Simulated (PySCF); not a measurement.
Cs$_{2}$ (charge −1): single-point calculation

The run: single-point calculation of Cs$_{2}$, charge −1, multiplicity 2. Method and program: UKS r2SCAN, Cs def2-SVP with ECP46; non-relativistic Hamiltonian with a scalar-relativistic core potential; density fitting (PySCF 2.14.0).

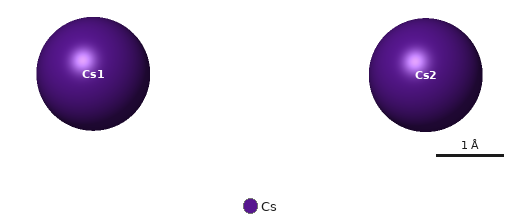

Fig. 1: The structure as given in the input (ball-and-stick view, seen on its broad side; atoms are numbered from 1 in the order of the input).

Input
```python
mol = gto.M(atom='''
Cs     0.00000     0.00000     2.50000
Cs     0.00000     0.00000    -2.50000''',
    basis={'Cs': 'def2-SVP'},
    ecp={'Cs': 'def2-SVP'},
    charge=-1, spin=1)
mf = dft.UKS(mol, xc='R2SCAN')
mf.grids.atom_grid = (50, 194)  # f atoms: at least (60, 302), unpruned
mf = mf.density_fit()  # Cs def2-universal-JKFIT
mf.conv_tol = 1e-08; mf.max_cycle = 55
mf.kernel(dm0)
```

The script is an equivalent of the set-up of the self-consistent field. The run itself was carried out by a driver, which started from the orbitals of the step before it where there was one and computed the further properties.

Launch command:
```bash
OMP_NUM_THREADS=2 python <driver script>
```

Output
```
init E= -40.7448314571325
  HOMO = 0.065988714168  LUMO = 0.0734348279016  gap/eV = 0.20262
cycle= 1 E= -40.2523593791635  delta_E= 0.492  |g|= 0.217  |ddm|= 4.03
  HOMO = -0.0178769459044  LUMO = -0.00123740315134  gap/eV = 0.45279
cycle= 2 E= -40.2782944517233  delta_E= -0.0259  |g|= 0.168  |ddm|= 4.39
  HOMO = 0.0144157793889  LUMO = 0.0416250081348  gap/eV = 0.74040
cycle= 3 E= -40.325867857079  delta_E= -0.0476  |g|= 0.0423  |ddm|= 1.26
  HOMO = 0.0160747709867  LUMO = 0.0406843238211  gap/eV = 0.66966
cycle= 4 E= -40.328138013633  delta_E= -0.00227  |g|= 0.00529  |ddm|= 0.149
  HOMO = 0.0151092578893  LUMO = 0.0384143827754  gap/eV = 0.63416
cycle= 5 E= -40.3283160387125  delta_E= -0.000178  |g|= 0.0029  |ddm|= 0.0934
  HOMO = 0.0143413730283  LUMO = 0.0381039916621  gap/eV = 0.64661
cycle= 6 E= -40.3283620933007  delta_E= -4.61e-05  |g|= 0.00114  |ddm|= 0.0317
  HOMO = 0.014430305003  LUMO = 0.0386130592665  gap/eV = 0.65805
cycle= 7 E= -40.3283728503818  delta_E= -1.08e-05  |g|= 0.000266  |ddm|= 0.0157
  HOMO = 0.0144453348753  LUMO = 0.0388057745286  gap/eV = 0.66288
cycle= 8 E= -40.3283743254041  delta_E= -1.48e-06  |g|= 7.88e-05  |ddm|= 0.00926
  HOMO = 0.0144420244305  LUMO = 0.0388379105771  gap/eV = 0.66385
cycle= 9 E= -40.3283744407372  delta_E= -1.15e-07  |g|= 1.45e-05  |ddm|= 0.00415
  HOMO = 0.0144430437466  LUMO = 0.0388364239189  gap/eV = 0.66378
cycle= 10 E= -40.3283744444076  delta_E= -3.67e-09  |g|= 5.27e-06  |ddm|= 0.000968
  HOMO = 0.0144441040237  LUMO = 0.0388376890703  gap/eV = 0.66378
```

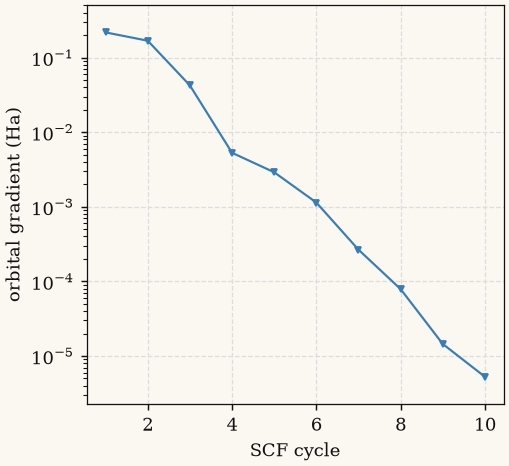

Fig. 2: Convergence of the self-consistent field: orbital gradient against the SCF cycle. The residual falls at every step.

```
Extra cycle  E= -40.3283744445065  delta_E= -9.89e-11  |g|= 5.08e-06  |ddm|= 0.000163
converged SCF energy = -40.3283744445065  <S^2> = 0.87413792  2S+1 = 2.1205074
```

Key numbers

- outcome: converged
- total energy: −40.328374 hartree
- ⟨S²⟩: 0.874
- hardware: 2 threads of Arm Neoverse V2, 24 GiB of memory available, shared host
- wall time: 3.3 s (CPU time 6.6 s)
- peak memory: 0.29 GiB

Remarks

⟨S²⟩ is 0.87 against 0.75 for a pure state: the solution is spin-contaminated. The highest filled orbital lies above zero: either the extra electron isn't bound at this level, or the self-interaction error of the functional lifts the level.
